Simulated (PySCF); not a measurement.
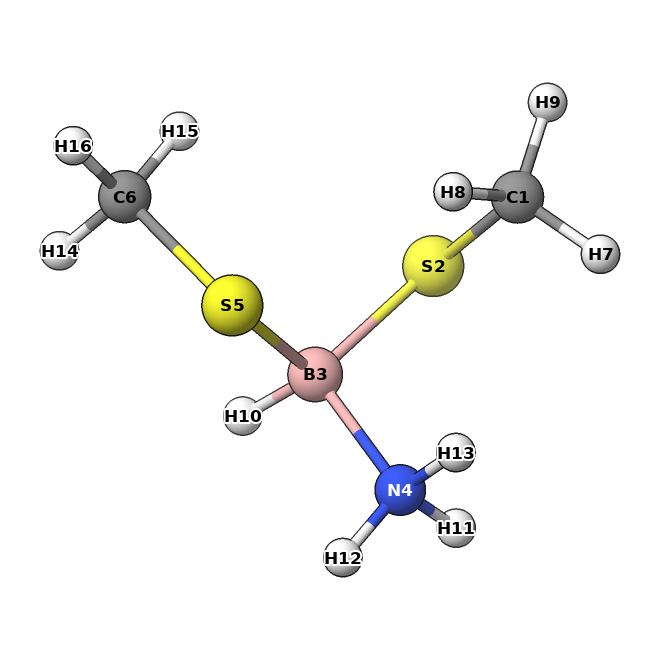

Computed geometry: GFN2-xTB optimisation. No frequency run is at hand to confirm it as a minimum. Properties computed with B3LYP/pcJ-1 indirect spin-spin coupling, non-relativistic, gas phase (PySCF 2.14.0). Isotopes: 11B, 13C, 1H, 15N, 33S.

Give the spin–spin coupling constants of these pairs, with the number of bonds between them: B3/H10, B3/N4, N4/H12, B3/H13, B3/H8.

```tsv
pair	bonds apart	J (Hz)
B3, H10	1	138.8
B3, N4	1	−4.2
N4, H12	1	−71.1
B3, H13	2	−3.7
B3, H8	3	5.3
```

The geometry is semi-empirical. Around B such bond lengths and angles can be off by a tenth of an ångström or more and by several degrees, and values that hang on the shape move with them.

The B3LYP/pcJ-1 indirect spin-spin coupling run behind this (16 atoms in its input) needed 82 s of wall time on one thread of Arm Neoverse V2, with a peak memory of 1.1 GiB. The host was shared, so the time is rough.
